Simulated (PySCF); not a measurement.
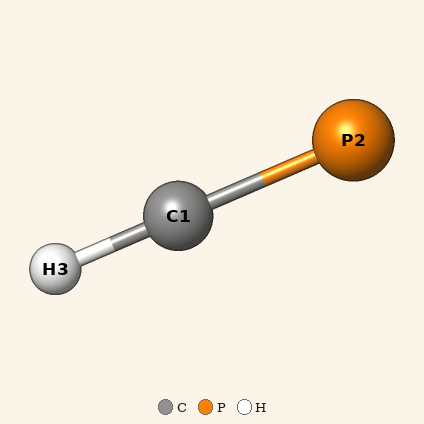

The geometry was computed by an optimisation with PBE0-D3(BJ)/def2-TZVP. No frequency run is at hand to confirm it as a minimum. Method: B97-2/pcJ-2 indirect spin-spin coupling, non-relativistic, gas phase (PySCF 2.14.0). Isotopes: 13C, 1H, 31P.

Give the spin–spin coupling constants of these pairs, with the number of bonds between them: C1/H3, C1/P2, P2/H3.

```tsv
pair	bonds apart	J (Hz)
C1, H3	1	210.3
C1, P2	1	124.9
P2, H3	2	42.9
```

The B97-2/pcJ-2 indirect spin-spin coupling run behind this (3 atoms in its input) took 2.4 s (wall time) on one thread of Intel Xeon Platinum 8488C, with a peak memory of 0.39 GiB. The host was shared with other jobs.
